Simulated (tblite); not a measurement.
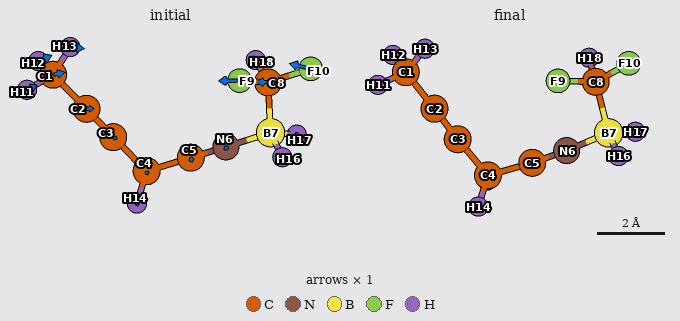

The structure of C$_{6}$H$_{8}$BF$_{2}$N before (left) and after (right) a relaxation, at one scale. The blue arrows give the displacements, at their true length.

Style: ball-and-stick. Shown at a tilt.

These are results of tblite, GFN2-xTB geometry optimisation, gas phase, not measurements. 

**What changed between the two?**

After 129 geometry steps the energy has fallen by 5.68 kcal/mol. An F atom moves most after the best rigid fit: 0.76 Å. By element the largest moves are F 0.76 Å, H 0.50 Å, C 0.40 Å, N 0.16 Å, B 0.08 Å. Some distances before and after: B–C 1.603 → 1.650 Å, C–C 1.468 → 1.442 Å, C–H 1.115 → 1.089 Å, C–F 1.389 → 1.364 Å. Among the angles between lasting bonds that change: H–B–H 108.9° → 114.6°, N–B–C 109.8° → 104.3°, B–C–H 109.7° → 114.9°.

The GFN2-xTB geometry optimisation behind this (18 atoms in its input) needed 1.5 s on one thread of Arm Neoverse N1, with a peak memory of 0.18 GiB. The host was shared with other jobs.
